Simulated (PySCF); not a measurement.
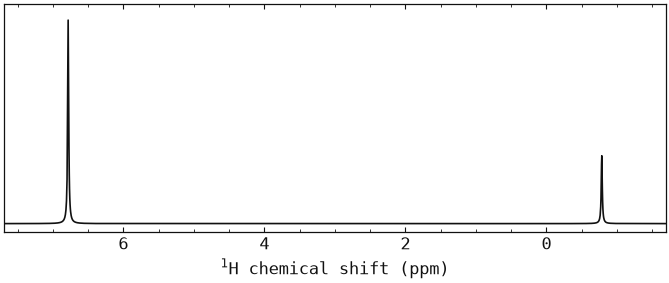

GIAO shifts, WP04/pcSseg-2 (IEF-PCM chloroform) in PySCF, at a PBE0-D3(BJ)/def2-TZVP geometry (no frequency check), against TMS for ¹H computed at the same level. fully decoupled, line heights follow the number of nuclei, widths are arbitrary (no quadrupolar broadening); values of one conformer, averaged over methyl-type rotors and exact or near symmetry. Protons on N, O or S are those of the isolated molecule, without hydrogen bonds to neighbours or exchange.

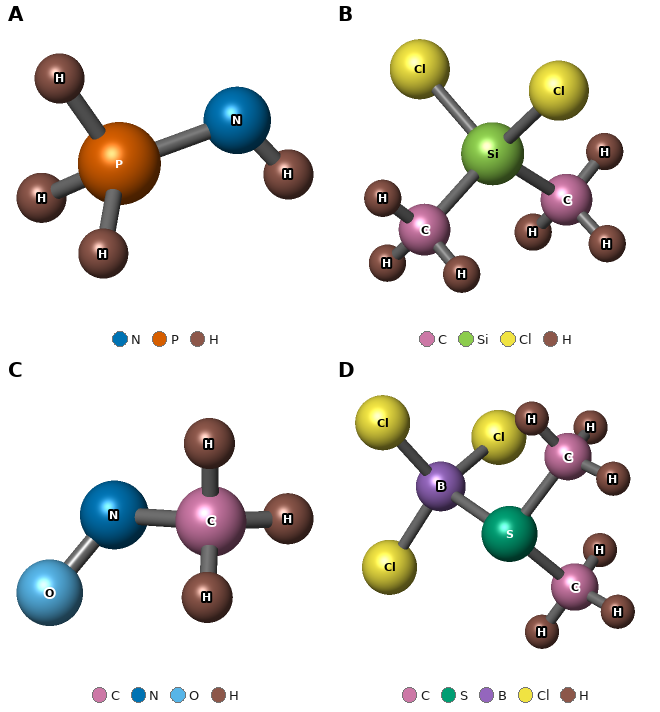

Which molecule was computed? The candidates are drawn in the second picture.

Answer. Structure A, PNH₄, SMILES N=[PH3]. Its ¹H signals: 6.78 (3 H), −0.78 (1 H) ppm.

Timing: 4 timed runs behind this (WP04/pcSseg-2 NMR shielding; inputs of 6 to 13 atoms) needed 3 to 70 s of wall time each, on one thread of various AMD EPYC and Intel Xeon processors. The hosts were shared with other jobs, which can slow a run.
